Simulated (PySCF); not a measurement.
**Run report: PH2 (charge +1), frequency calculation**

PH2, charge +1, computed with RKS-based PBE0, P def2-TZVP, H def2-TZVP; non-relativistic Hamiltonian; density fitting (PySCF 2.14.0).

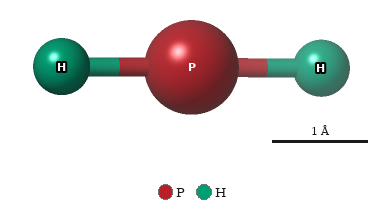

The structure (ball-and-stick view, seen at a tilt). Bond lengths as drawn: H–P 1.41 Å.

Input
```python
from pyscf import gto, scf, dft
mol = gto.M(atom='''
P      0.000000     0.000000     0.000000
H     -0.000000     0.000000     1.411907
H      0.000000     0.000000    -1.411907''',
    basis={'P': 'def2-TZVP', 'H': 'def2-TZVP'},
    charge=1, spin=0)
mf = dft.RKS(mol, xc='PBE0')
mf.grids.atom_grid = (75, 302)
aux = {'P': 'def2-universal-JKFIT', 'H': 'def2-universal-JKFIT'}
mf = mf.density_fit(auxbasis=aux)
mf.conv_tol = 1e-09
mf.diis_space = 10
mf.max_cycle = 60
mf.verbose = 4
mf.kernel()
```

The script is an equivalent of the set-up of the self-consistent field. The run itself was carried out by a driver, which started from the orbitals of the step before it where there was one and computed the further properties.

Hardware: 2 threads of Arm Neoverse V2, 24 GiB of memory available, shared host.

Launch command:
```bash
OMP_NUM_THREADS=2 python axn.py task.json out
```

Log
```
init E= -341.900045644233
  HOMO = -0.518427374088878  LUMO = -0.459445992255802  gap/eV = 1.60497
cycle= 1 E= -341.900045644233  delta_E= -2.84e-13  |g|= 1.92e-06  |ddm|= 3.86e-06
  HOMO = -0.518427887544163  LUMO = -0.459446492107643  gap/eV = 1.60497
Extra cycle  E= -341.900045644235  delta_E= -1.36e-12  |g|= 1.14e-06  |ddm|= 2.52e-06
converged SCF energy = -341.900045644235
```

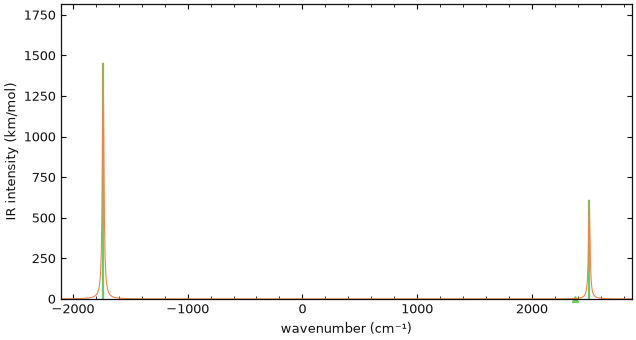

Harmonic infrared spectrum, unscaled: sticks (degenerate modes added up, dark ones marked on the axis) with a Lorentzian envelope of 16 cm⁻¹ full width, scaled to the tallest stick; imaginary modes are drawn at negative wavenumbers. 4 modes from 1736i to 2500 cm⁻¹, 2 imaginary beyond 8i (1736i, 1736i cm⁻¹): not a minimum. The strongest line is at 1736i cm⁻¹ (1453 km/mol). All modes, in cm⁻¹ (km/mol): 1736i (726), 1736i (726), 2373 (0.0), 2500 (609).

Summary

```tsv
quantity	value
outcome	converged
total energy	−341.900046 hartree
HOMO	−14.11 eV
LUMO	−12.50 eV
zero-point energy	0.011101 hartree
wavenumbers, lowest and highest	1736i and 2500 cm⁻¹
wall time	16 s (CPU time 26 s)
peak memory	0.55 GiB
```

Remarks

Checks after the run noted: the SCF density has lower symmetry than the nuclear frame.
